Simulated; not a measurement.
# Scatterers in a Ir chain started as a strip of triangles

Wanted: T(E), conductance and thermopower of the chain with each of a few defects.

Method: DFT PBE, plane waves, PAW; relaxation of a chain's period, in the first sound run; inputs show where later runs differ.

### Step 1. Starting point

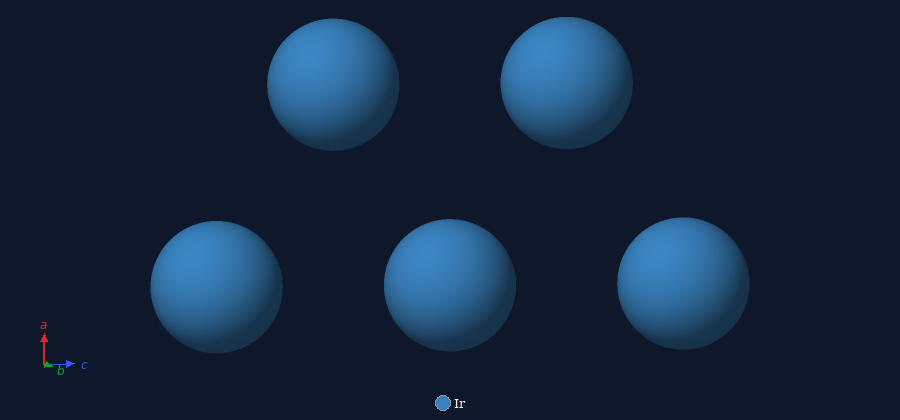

Start, viewed from the side, with the c axis across the page; iridium blue. 1×1×2 cells are drawn. Some periodic images of atoms are drawn too.

The cell holds 2 atoms: 2 Ir. Cell: a = 9.000 Å, b = 7.500 Å, c = 2.759 Å, α = 90.0°, β = 90.0°, γ = 90.0°. Vacuum lies along a and b. The structure's axis is c.

Coordinates:

```cif
data_structure
_symmetry_space_group_name_H-M 'P 1'
_symmetry_Int_Tables_number 1
_cell_length_a 9.0000
_cell_length_b 7.5000
_cell_length_c 2.7594
_cell_angle_alpha 90.000
_cell_angle_beta 90.000
_cell_angle_gamma 90.000
_cell_volume 186.26
loop_
_atom_site_label
_atom_site_type_symbol
_atom_site_fract_x
_atom_site_fract_y
_atom_site_fract_z
_atom_site_occupancy
Ir1 Ir 0.36903 0.50000 0.00000 1
Ir2 Ir 0.63097 0.50000 0.50000 1
```

### Step 2. The relaxed wire

Band widths follow the bond lengths, so the chain is relaxed first. The atoms and the third cell vector are free; the box across stays fixed as vacuum. Moments are seeded so that a magnetic state can form if it lies lower. A Fermi-Dirac smearing is set since the result may be a metal. The pressure printed is a third of the stress's trace over the whole box, vacuum included; only the stress along the axis is relaxed.

input.yaml reads:

```yaml
crystal:
  lattice:
    - [9.0, 0.0, 0.0]
    - [0.0, 7.5, 0.0]
    - [0.0, 0.0, 2.75937]
  atoms:
    - { symbol: Ir, position: [0.369026667, 0.5, 0.0], spin: 1.0 }
    - { symbol: Ir, position: [0.630973333, 0.5, 0.5], spin: 1.0 }
magnetization:
  spin_polarized: true
kpoints:
  mp_grid: { grid: [1, 1, 29] }
scf:
  occupations: { method: fermi_dirac, width: 0.05 }
hamiltonian:
  xc: pbe
relax:
  cell: { fix: [a, b, alpha, beta, gamma] }
  max_steps: 60
```

Run with:

```sh
$ dft run input.yaml --threads 4 --pin off --max-ram 8192MiB --backend cpu --events-out ev --progress --plain --runs-dir out
```

Numbers of over 12 decimals in the logs are rounded to 6 here.

Output:

```text
Engine: dft, x86_64-unknown-linux-gnu
Pseudopotentials: kind: paw
Pseudopotential: Ir, paw, valence charge 17, recommended cutoff 420 eV (normal), Ir.paw
Functional definition: PBE
  parameter kappa = 0.804
  parameter beta = 0.066725
  exchange = pbe_x(kappa = kappa, mu = beta*pi^2/3)
  correlation = pbe_c(beta = beta)
Crystal: 2 atoms, lattice volume = 186.257 Å³
Basis set: ecut = 420 eV, 3687 PW (Γ), exchange–correlation on 128×108×40 points (8 copies of the dense FFT grid, shifted against one another)
Bands: 22, of which v1, the nominal top of the filled ones, is band 17 counted from 1 (16 counted from 0)
Symmetry: 8 space group operations
Space group: Pmma (ITA 51), of the structure as read, at distance tolerance 5.7e-5 Å
Magnetic group: BNS 51.289 (UNI 387), of the structure as read, at distance tolerance 5.7e-5 Å
k-points: 15 of 29
Non-local potential: Ir, projectors of the file, l = 0: 3, l = 1: 2, l = 2: 2, l = 3: 1
PAW form: soft (Blöchl's): semilocal exchange-correlation on the pseudo side does not see the compensation charge
PAW one-centre angular grid: Ir, 590 points (default); XC on 64 Gauss nodes
Initial density: superposition of atomic densities (neutral atoms: chi_scale 0, normalization atom)
Starting moments: Σ|m| = 2 μB on 2 of 2 sites
Initial wavefunctions: pseudopotential atomic-orbital guess
Functional: x = pbe(κ = 0.804, μ = 0.219515), c = pbe(β = 0.066725)
SCF iter   1: F=—  HF=-23863.303734 eV  |F-HF|=—  |Δ(HF+E_count)|=         —  Δρ=1.26e-2 (↑1.26e-2 ↓1.21e-2)  dr2=1.94e0  dr2_m=5.97e-2  M=2.170 μB ∫|m|=2.173 μB  β_m=0.30  ethr=3.10e-3  ⟨swp⟩=6.0  Hψ=2944  notcnv=0
Mixer restart at iter 1: flushing history
preconditioner: auto → LDOS  [metal: Δε(μ)=0.014 eV  Ē_g=4.392 eV  σ=0.050 eV  W_gap=0.07  n_scr=20 (ndim 8)  ℏωp=11.5 eV  f_vac=0.616  D(μ)=8.11/eV (n_scr^D=72)]
spin=Collinear: LDOS preconditioning applied to the charge; magnetization (m = ρ↑ − ρ↓) channel mixes plain (no charge-response kernel on spin).
SCF iter   2: F=—  HF=-23863.356555 eV  |F-HF|=—  |Δ(HF+E_count)|=   5.28e-2  Δρ=8.31e-3 (↑8.31e-3 ↓7.05e-3)  dr2=4.46e-1  dr2_m=4.25e-2  M=2.311 μB ∫|m|=2.313 μB  β_m=0.43  ethr=3.10e-3  ⟨swp⟩=2.7  Hψ=1258  notcnv=0
SCF iter   3: F=—  HF=-23863.595633 eV  |F-HF|=—  |Δ(HF+E_count)|=   2.39e-1  Δρ=4.00e-3 (↑4.00e-3 ↓3.75e-3)  dr2=3.67e-2  dr2_m=1.76e-2  M=2.522 μB ∫|m|=2.532 μB  β_m=0.66  ethr=1.31e-3  ⟨swp⟩=2.2  Hψ=1041  notcnv=0
SCF iter   4: F=—  HF=-23863.741077 eV  |F-HF|=—  |Δ(HF+E_count)|=         —  Δρ=5.91e-3 (↑5.91e-3 ↓5.61e-3)  dr2=1.04e-2  dr2_m=5.15e-2  M=3.119 μB ∫|m|=3.142 μB  β_m=0.66  ethr=1.08e-4  ⟨swp⟩=2.6  Hψ=1156  notcnv=0
Mixer restart at iter 4: flushing history
SCF iter   5: F=—  HF=-23863.742600 eV  |F-HF|=—  |Δ(HF+E_count)|=   1.52e-3  Δρ=2.98e-3 (↑2.98e-3 ↓2.88e-3)  dr2=1.62e-3  dr2_m=1.38e-2  M=3.208 μB ∫|m|=3.240 μB  β_m=0.83  ethr=3.06e-5  ⟨swp⟩=2.2  Hψ=1212  notcnv=0
SCF iter   6: F=—  HF=-23863.746308 eV  |F-HF|=—  |Δ(HF+E_count)|=   3.71e-3  Δρ=7.43e-4 (↑7.43e-4 ↓6.75e-4)  dr2=7.74e-4  dr2_m=6.83e-4  M=3.348 μB ∫|m|=3.392 μB  β_m=0.77  ethr=4.78e-6  ⟨swp⟩=2.4  Hψ=1506  notcnv=0
SCF iter   7: F=—  HF=-23863.746396 eV  |F-HF|=—  |Δ(HF+E_count)|=   8.79e-5  Δρ=2.04e-4 (↑1.46e-4 ↓2.04e-4)  dr2=5.44e-5  dr2_m=4.29e-5  M=3.365 μB ∫|m|=3.412 μB  β_m=0.86  ethr=2.28e-6  ⟨swp⟩=2.9  Hψ=1244  notcnv=0
SCF iter   8: F=—  HF=-23863.746463 eV  |F-HF|=—  |Δ(HF+E_count)|=   6.72e-5  Δρ=5.51e-5 (↑5.51e-5 ↓4.96e-5)  dr2=2.78e-5  dr2_m=1.76e-6  M=3.377 μB ∫|m|=3.425 μB  β_m=0.78  ethr=1.60e-7  ⟨swp⟩=2.0  Hψ=1190  notcnv=0
SCF iter   9: F=—  HF=-23863.746461 eV  |F-HF|=—  |Δ(HF+E_count)|=   1.89e-6  Δρ=2.19e-5 (↑1.33e-5 ↓2.19e-5)  dr2=8.21e-7  dr2_m=3.54e-7  M=3.379 μB ∫|m|=3.428 μB  β_m=0.83  ethr=8.18e-8  ⟨swp⟩=2.0  Hψ=926  notcnv=0
SCF iter  10: F=—  HF=-23863.746462 eV  |F-HF|=—  |Δ(HF+E_count)|=   3.82e-7  Δρ=9.14e-6 (↑6.27e-6 ↓9.14e-6)  dr2=8.16e-8  dr2_m=7.26e-8  M=3.379 μB ∫|m|=3.428 μB  β_m=0.91  ethr=2.41e-9  ⟨swp⟩=2.5  Hψ=1153  notcnv=0
SCF iter  11: F=—  HF=-23863.746462 eV  |F-HF|=—  |Δ(HF+E_count)|=   1.22e-7  Δρ=4.09e-6 (↑1.05e-6 ↓4.09e-6)  dr2=1.66e-8  dr2_m=8.62e-9  M=3.379 μB ∫|m|=3.427 μB  β_m=0.96  ethr=2.40e-10  ⟨swp⟩=2.5  Hψ=1189  notcnv=0
SCF iter  12: F=-23863.746462 eV  HF=-23863.746462 eV  |F-HF|=4.51e-10  |Δ(HF+E_count)|=   1.19e-8  Δρ=1.10e-6 (↑3.26e-7 ↓1.10e-6)  dr2=1.32e-9  dr2_m=6.75e-10  M=3.379 μB ∫|m|=3.427 μB  ethr=4.89e-11  ⟨swp⟩=1.5  Hψ=2246  notcnv=0
SCF 1 converged in 12 iterations: F = -23863.746462 eV  dr2 = 1.32e-9
  greatest PAW one-centre occupation: 1.001 electrons in one spin orbital (limit 2), on the Ir atom at site 1 (counted from 0), in its partial waves of l = 1
relax step   1: F+E_penalty+E_count = -23863.74646169 eV  Δ(F+E_penalty+E_count) = +0.000e0 eV  max|allowed force component| = 2.865e0 eV/Å  Δτ_max = 0.0000 Å  P = -4.966 GPa  Ω = 186.257 Å³  fix = [a, b, alpha, beta, gamma]  reactions: a -5.784, b -0.161 GPa  (12 SCF iters, dr2 threshold 1.00e-7 eV, accepted)
Crystal: 2 atoms, lattice volume = 180.841 Å³
Basis set: ecut = 420 eV, 3583 PW (Γ), exchange–correlation on 128×108×40 points (8 copies of the dense FFT grid, shifted against one another)
Initial density: handed on by an earlier stage of this run
Starting moments: Σ|m| = 2 μB on 2 of 2 sites; this step starts from the density that it was given
Initial wavefunctions: those handed on with the density
iter 1 solved again at ethr=1.51e-3 eV; its pass at ethr=3.10e-3 eV (dr2=5.13e-1 eV) is discarded
SCF iter   1: F=—  HF=-23864.540439 eV  |F-HF|=—  |Δ(HF+E_count)|=         —  Δρ=1.36e-2 (↑1.36e-2 ↓1.27e-2)  dr2=5.22e-1  dr2_m=2.12e-1  M=2.388 μB ∫|m|=2.457 μB  β_m=0.30  ethr=1.51e-3  ⟨swp⟩=1.0  Hψ=3897  notcnv=0
preconditioner: auto → LDOS  [metal: Δε(μ)=0.017 eV  Ē_g=5.363 eV  σ=0.050 eV  W_gap=0.08  n_scr=20 (ndim 8)  ℏωp=11.7 eV  f_vac=0.657  D(μ)=5.45/eV (n_scr^D=30)]
spin=Collinear: LDOS preconditioning applied to the charge; magnetization (m = ρ↑ − ρ↓) channel mixes plain (no charge-response kernel on spin).
SCF iter   2: F=—  HF=-23864.434757 eV  |F-HF|=—  |Δ(HF+E_count)|=   1.06e-1  Δρ=8.28e-3 (↑8.28e-3 ↓7.49e-3)  dr2=7.23e-2  dr2_m=8.51e-2  M=2.482 μB ∫|m|=2.542 μB  β_m=0.43  ethr=1.51e-3  ⟨swp⟩=2.3  Hψ=1085  notcnv=0
SCF iter   3: F=—  HF=-23864.426215 eV  |F-HF|=—  |Δ(HF+E_count)|=   8.54e-3  Δρ=3.05e-3 (↑3.05e-3 ↓2.68e-3)  dr2=3.81e-3  dr2_m=1.19e-2  M=2.523 μB ∫|m|=2.573 μB  β_m=0.59  ethr=2.13e-4  ⟨swp⟩=2.6  Hψ=1173  notcnv=0
[...]
relax step   5: F+E_penalty+E_count = -23864.70233884 eV  Δ(F+E_penalty+E_count) = +1.962e-3 eV  max|allowed force component| = 2.325e-1 eV/Å  Δτ_max = 0.0207 Å  P = +0.644 GPa  Ω = 162.813 Å³  energy of the carried Pulay correction = +1.646e-3 eV  fix = [a, b, alpha, beta, gamma]  (8 SCF iters, dr2 threshold 2.00e-7 eV, rejected (line search))
[...]
relax step   6: F+E_penalty+E_count = -23864.71018406 eV  Δ(F+E_penalty+E_count) = -5.884e-3 eV  max|allowed force component| = 4.108e-2 eV/Å  Δτ_max = 0.0204 Å  P = -0.164 GPa  Ω = 164.824 Å³  energy of the carried Pulay correction = +1.497e-3 eV  fix = [a, b, alpha, beta, gamma]  reactions: a -0.094, b -0.161 GPa  (12 SCF iters, accepted)
[...]
relax step   7: F+E_penalty+E_count = -23864.71041222 eV  Δ(F+E_penalty+E_count) = -2.282e-4 eV  max|allowed force component| = 1.091e-2 eV/Å  Δτ_max = 0.0007 Å  P = -0.039 GPa  Ω = 164.547 Å³  energy of the carried Pulay correction = +1.517e-3 eV  fix = [a, b, alpha, beta, gamma]  reactions: a +0.020, b -0.161 GPa  (7 SCF iters, dr2 threshold 1.41e-7 eV, accepted)
[...]
relax step   8: F+E_penalty+E_count = -23864.71041786 eV  Δ(F+E_penalty+E_count) = -5.641e-6 eV  max|allowed force component| = 2.961e-4 eV/Å  Δτ_max = 0.0005 Å  P = -0.054 GPa  Ω = 164.546 Å³  energy of the carried Pulay correction = +1.517e-3 eV  fix = [a, b, alpha, beta, gamma]  reactions: a -0.003, b -0.161 GPa  (5 SCF iters, dr2 threshold 7.44e-9 eV, accepted)
Basis set: ecut = 420 eV, 3191 PW (Γ), exchange–correlation on 128×108×36 points (8 copies of the dense FFT grid, shifted against one another)
Initial wavefunctions: pseudopotential atomic-orbital guess (no wavefunctions were taken with the density)
iter 1 solved again at ethr=8.67e-7 eV; its pass at ethr=3.10e-3 eV (dr2=2.95e-4 eV) is discarded
SCF iter   1: F=—  HF=-23864.707261 eV  |F-HF|=—  |Δ(HF+E_count)|=         —  Δρ=1.38e-4 (↑1.38e-4 ↓1.31e-4)  dr2=2.31e-5  dr2_m=8.02e-8  M=1.290 μB ∫|m|=1.300 μB  β_m=0.65  ethr=8.67e-7  ⟨swp⟩=3.1  Hψ=4766  notcnv=0
preconditioner: auto → LDOS  [metal: Δε(μ)=0.053 eV  Ē_g=5.498 eV  σ=0.050 eV  W_gap=0.26  n_scr=10 (ndim 8)  ℏωp=12.3 eV  f_vac=0.637  D(μ)=5.18/eV (n_scr^D=30)]
spin=Collinear: LDOS preconditioning applied to the charge; magnetization (m = ρ↑ − ρ↓) channel mixes plain (no charge-response kernel on spin).
SCF iter   2: F=—  HF=-23864.707270 eV  |F-HF|=—  |Δ(HF+E_count)|=   9.77e-6  Δρ=4.51e-5 (↑4.51e-5 ↓4.26e-5)  dr2=1.94e-6  dr2_m=2.38e-7  M=1.291 μB ∫|m|=1.301 μB  β_m=0.56  ethr=6.79e-8  ⟨swp⟩=2.6  Hψ=1196  notcnv=0
SCF iter   3: F=—  HF=-23864.707273 eV  |F-HF|=—  |Δ(HF+E_count)|=   2.45e-6  Δρ=1.54e-5 (↑1.54e-5 ↓1.45e-5)  dr2=3.25e-7  dr2_m=1.19e-7  M=1.292 μB ∫|m|=1.301 μB  β_m=0.69  ethr=5.71e-9  ⟨swp⟩=2.2  Hψ=1005  notcnv=0
SCF iter   4: F=—  HF=-23864.707273 eV  |F-HF|=—  |Δ(HF+E_count)|=   3.52e-7  Δρ=6.57e-6 (↑6.39e-6 ↓6.57e-6)  dr2=6.98e-8  dr2_m=4.94e-8  M=1.292 μB ∫|m|=1.301 μB  β_m=0.78  ethr=9.55e-10  ⟨swp⟩=2.0  Hψ=931  notcnv=0
SCF iter   5: F=—  HF=-23864.707273 eV  |F-HF|=—  |Δ(HF+E_count)|=   3.77e-8  Δρ=4.02e-6 (↑2.71e-6 ↓4.02e-6)  dr2=1.94e-8  dr2_m=1.30e-8  M=1.292 μB ∫|m|=1.302 μB  β_m=0.78  ethr=2.05e-10  ⟨swp⟩=2.3  Hψ=1115  notcnv=0
SCF iter   6: F=—  HF=-23864.707273 eV  |F-HF|=—  |Δ(HF+E_count)|=   4.65e-9  Δρ=1.59e-6 (↑1.22e-6 ↓1.59e-6)  dr2=2.34e-9  dr2_m=2.34e-9  M=1.293 μB ∫|m|=1.302 μB  β_m=0.89  ethr=5.71e-11  ⟨swp⟩=2.4  Hψ=1116  notcnv=0
SCF iter   7: F=—  HF=-23864.707273 eV  |F-HF|=—  |Δ(HF+E_count)|=   2.13e-9  Δρ=3.48e-7 (↑3.43e-7 ↓3.48e-7)  dr2=2.81e-10  dr2_m=9.87e-11  M=1.293 μB ∫|m|=1.302 μB  β_m=0.84  ethr=6.90e-12  ⟨swp⟩=2.5  Hψ=1255  notcnv=0
SCF iter   8: F=—  HF=-23864.707273 eV  |F-HF|=—  |Δ(HF+E_count)|=   2.68e-9  Δρ=1.36e-7 (↑8.32e-8 ↓1.36e-7)  dr2=2.05e-11  dr2_m=1.11e-11  M=1.293 μB ∫|m|=1.302 μB  β_m=0.92  ethr=1.00e-12  ⟨swp⟩=2.4  Hψ=1156  notcnv=0
SCF iter   9: F=—  HF=-23864.707273 eV  |F-HF|=—  |Δ(HF+E_count)|=  5.82e-11  Δρ=4.11e-8 (↑4.11e-8 ↓3.63e-8)  dr2=9.18e-13  dr2_m=2.02e-12  M=1.293 μB ∫|m|=1.302 μB  β_m=0.96  ethr=1.00e-12  ⟨swp⟩=1.1  Hψ=662  notcnv=0
SCF iter  10: F=-23864.707273 eV  HF=-23864.707273 eV  |F-HF|=7.28e-12  |Δ(HF+E_count)|=    0.00e0  Δρ=2.81e-8 (↑1.46e-8 ↓2.81e-8)  dr2=1.19e-12  dr2_m=4.21e-13  M=1.293 μB ∫|m|=1.302 μB  ethr=1.00e-12  ⟨swp⟩=4.4  Hψ=2776  notcnv=0
SCF 9 converged in 10 iterations: F = -23864.707273 eV  dr2 = 1.19e-12
relax step   9: F+E_penalty+E_count = -23864.70727331 eV  Δ(F+E_penalty+E_count) = +3.145e-3 eV  max|allowed force component| = 7.542e-4 eV/Å  Δτ_max = 0.0000 Å  P = -0.049 GPa  Ω = 164.546 Å³  fix = [a, b, alpha, beta, gamma]  reactions: a +0.004, b -0.160 GPa  stress off target by 9.95e-3 GPa on what of the cell is left free  SCF on the basis re-selected at this cell (its energy is not comparable with the rows above)  (10 SCF iters)
basis re-selected at this cell: Δ(F+E_penalty+E_count) = +3.145e-3 eV, ΔP = +0.006 GPa vs the last step (what re-selecting the basis moved, of the pressure what is left beyond the Pulay correction that the steps carried, after the strain that the cell walked since its last selection, with what the two solves' SCF thresholds leave and, on support functions, any second-order correction that the steps lacked; it is no measure of the basis error at this ecutwfc). The dense FFT grid was sized anew with the basis: this SCF ran on 64×54×18 points, the steps before it on 64×54×20, so part of this shift can come from that change (see relax.cell in the input reference). [rest of the remark cut]
SCF converged after 10 iterations
Magnetization: 1.2927 μB (17.6463 up, 16.3537 down)
Absolute magnetization: 1.3021 μB (∫|ρ↑−ρ↓|, with the PAW one-centre terms)
Spin contamination: 0.0069 ħ² per cell (⟨S²⟩ above its minimum at these occupations)
Per-site moments (μB) at R_I (Å): [(0.498580, 1.005561), (0.498580, 1.005561)]
Free energy (F): -23864.707273 eV
Harris-Foulkes:  -23864.707273 eV  (|F-HF|=7.28e-12)
Internal energy: -23864.664542 eV  (E = F + TS)
E sigma→0 (E₀):  -23864.685908 eV
Entropy (-TS):   -0.042731 eV (-21.366 meV/atom)
Fermi energy:    -0.176532 eV
--- Per-component energies (eV) ---
  E_band       = -1000.554937
  E_kinetic    = 1239.708271
  E_local      = -10467.169115  (includes V_loc(G=0)·N_el)
  E_nonlocal   = 151.454709
  E_hartree    = 4566.097365
  E_xc         = -529.062298
  E_vxc        = -590.523984  (∫ρ·V_xc dr)
  E_paw        = -18448.426449  (= ΣΔE_a)
  E_vpaw       = -466.219717  (= ΣTr[D̂ρ^β])
  E_aug_tail   = 0.000126  (compensation charges beyond the density's cutoff)
  E_ewald      = -377.267150
  E_smearing   = -0.042731  (= −TS)
  E_closure    = 0.000000  (closes the sum)
  Σ components = -23864.707273   (vs F -23864.707273, Δ=0.00e0)
--- Forces (eV/Å), atoms counted from 1 ---
  atom   1  Ir    -0.00075416     0.00000000     0.00000000
  atom   2  Ir     0.00075416     0.00000000     0.00000000
  max |Σ_I F_I| component: 0.00e0 eV/Å
--- Stress (GPa, compression-positive) ---
        0.004260       0.000000       0.000000
        0.000000      -0.159995       0.000000
        0.000000       0.000000       0.009953
  P = ⅓ Tr σ = -0.0486 GPa (-0.486 kbar)
--- Relaxed structure (8 steps of the walk, 7 accepted, 1 SCFs on fresh bases) ---
  F+E_penalty+E_count = -23864.70727331 eV   max|allowed force component| = 7.542e-4 eV/Å   (the final SCF, on the basis selected at the relaxed cell)
  cell:  # Å, volume = 164.5464 Å³
    - [9.0, 0.0, 0.0]
    - [0.0, 7.5, 0.0]
    - [0.0, 0.0, 2.437724]
  atoms:
    - { symbol: Ir, position: [0.375548, 0.5, 0.0] }
    - { symbol: Ir, position: [0.624452, 0.5, 0.5] }
```

Wall time 14 s (4 threads of Intel Xeon 6975P-C (Granite Rapids), shared host); peak memory 0.53 GiB; 46 s of CPU time.

Relaxation path:

| step | energy less that of the first step (eV) | largest force component (eV/Å) | pressure (GPa) | volume (Å³) |
| --- | --- | --- | --- | --- |
| 1 | 0.0000 | 2.8649 | -4.97 | 186.26 |
| 2 | -0.6869 | 1.6273 | 0.19 | 180.84 |
| 3 | -0.9197 | 0.4644 | -1.13 | 171.66 |
| 4 | -0.9578 | 0.2452 | 0.05 | 166.00 |
| 5 | -0.9559 | 0.2325 | 0.64 | 162.81 |
| 6 | -0.9637 | 0.0411 | -0.16 | 164.82 |
| 7 | -0.9640 | 0.0109 | -0.04 | 164.55 |
| 8 | -0.9640 | 0.0003 | -0.05 | 164.55 |
| 9* | -0.9608 | 0.0008 | -0.05 | 164.55 |

Relaxation steps marked * repeat the geometry before them on a plane-wave basis chosen anew for their cell, so energy and pressure can jump there. Relaxation step 5 was tried and not accepted.

Forces are held to the 8 operations that the run works with; a distortion that breaks them can't arise in this run.

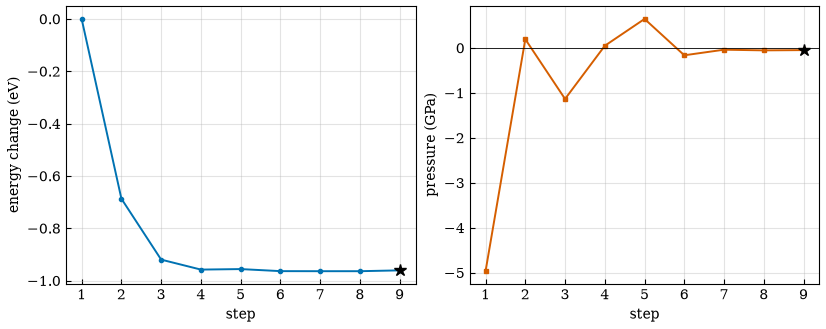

Energy and pressure along the relaxation. Stars mark steps on a basis chosen anew.

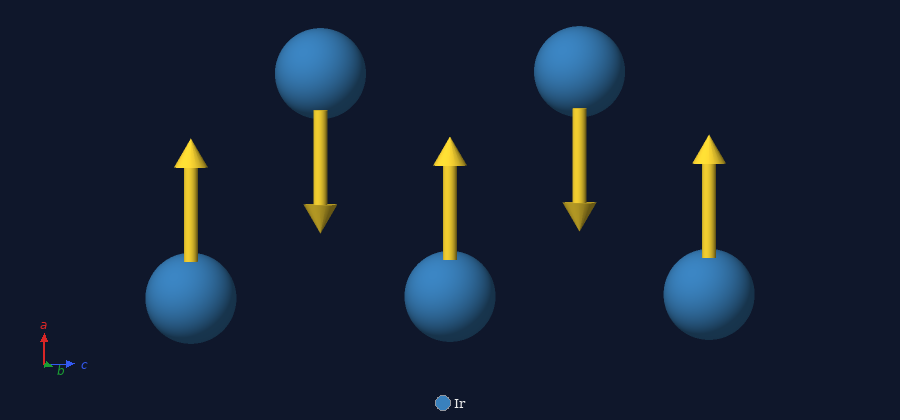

Displacements in the relaxation, exaggerated, measured against the changing cell; the longest in the cell stands for 0.06 Å. 1×1×2 cells are drawn. Some periodic images of atoms are drawn too.

| cell as run | before | after | change |
| --- | --- | --- | --- |
| c (Å) | 2.759 | 2.438 | -11.7 % |

The atoms that moved most (Å, along periodic axes as changes of fractional coordinates times the final cell, across vacuum about the mean position):

| atom | dx | dy | dz | length |
| --- | --- | --- | --- | --- |
| Ir1 | 0.059 | 0.000 | 0.000 | 0.059 |
| Ir2 | -0.059 | 0.000 | 0.000 | 0.059 |

The relaxed structure:

```
Ir
1.0
     9.00000    0.00000    0.00000
     0.00000    7.50000    0.00000
     0.00000    0.00000    2.43772
Ir
2
Direct
  0.37555 0.50000 0.00000
  0.62445 0.50000 0.50000
```

Numbers from this step:

| Quantity | Value |
| --- | --- |
| energy at zero smearing | -23864.6859 eV |
| total moment | 1.293 μB |
| absolute moment | 1.302 μB |
| cell length along the wire | 2.438 Å |

Site moment by atom:

| atom | site moment (μB) |
| --- | --- |
| Ir1 | 0.499 |
| Ir2 | 0.499 |

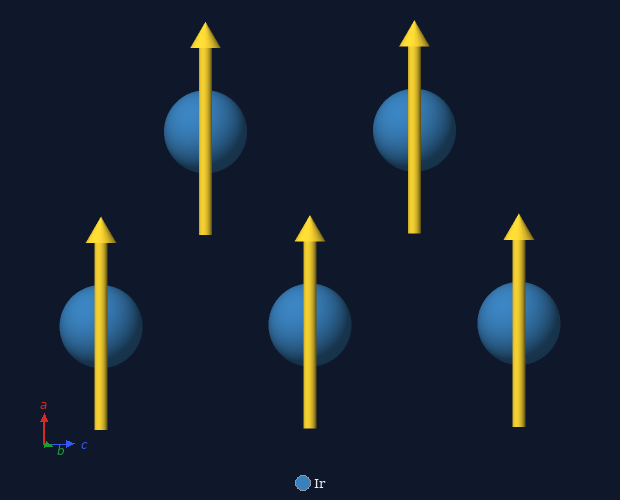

Site moment as arrows, the longest 0.499 μB. Up and down stand for the sign. Arrows give size and sign along the axis of quantisation, drawn up and down the page. 1×1×2 cells are drawn. Some periodic images of atoms are drawn too.

The cell's length comes to 2.438 Å with an absolute moment of 1.30 μB a cell.

[end of part 1 of 6]

[Logs are printed without paths, hosts, clocks, repeated set-up lines and the standing remarks that a program may print on its own settings, such as how far it seeks lower states.]

[Hosts, paths, dates, database ids (printed as entryN), source tags and the programs' standing remarks are cut or masked in the printed files.]
